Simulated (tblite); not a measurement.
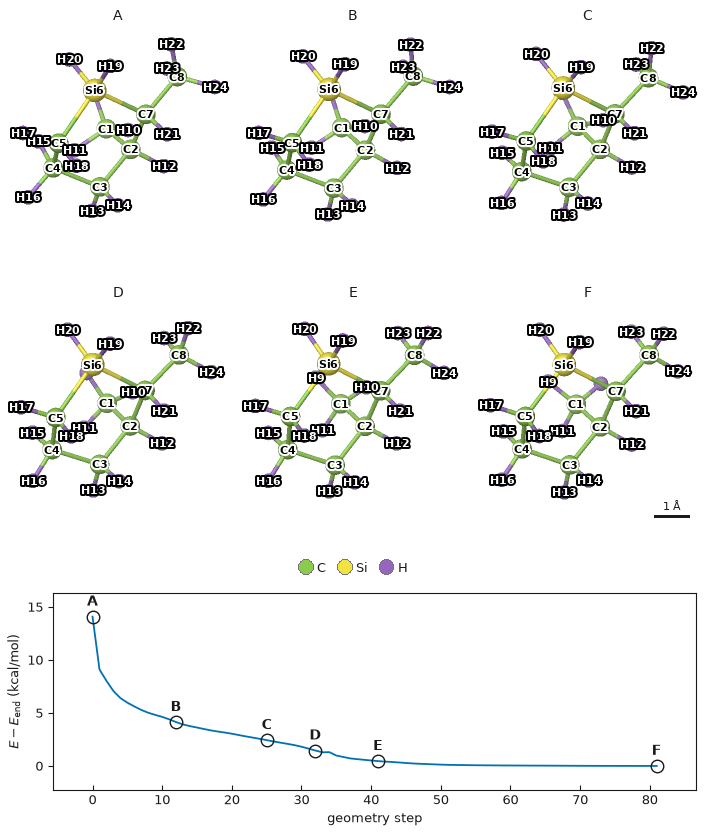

Frames of a relaxation of C7H16Si, marked on the history of the run. Style: ball-and-stick. Shown from a free direction.

Method: GFN2-xTB geometry optimisation, gas phase in tblite. 

Q: What happens along the run?

A: After 81 geometry steps the energy has fallen by 14.1 kcal/mol. H22 moves most after the best rigid fit: 0.75 Å. Largest moves by element: H 0.75 Å, C 0.16 Å, Si 0.09 Å. Near-neighbour distances that change, for instance: C1–H11 1.131 → 1.089 Å, C1–C2 1.494 → 1.527 Å, C2–H12 1.132 → 1.100 Å, C2–C3 1.506 → 1.536 Å. Bond angles that change, for instance: C4–C5–Si6 103.9° → 111.2°, H17–C5–H18 112.2° → 106.4°, C7–Si6–H20 107.3° → 112.3°. Among other motions, torsion angles change about C1–C2 by about 40°, C7–C8 by about 35°. From step 0 to 12: H15 moves most (0.19 Å), energy −9.95 kcal/mol. From step 12 to 25: H24 moves most (0.23 Å), energy −1.70 kcal/mol. From step 25 to 32: H22 moves most (0.22 Å), energy −0.98 kcal/mol. From step 32 to 41: H9 moves most (0.22 Å), energy −1.00 kcal/mol. From step 41 to 81: H11 moves most (0.16 Å), energy −0.46 kcal/mol.
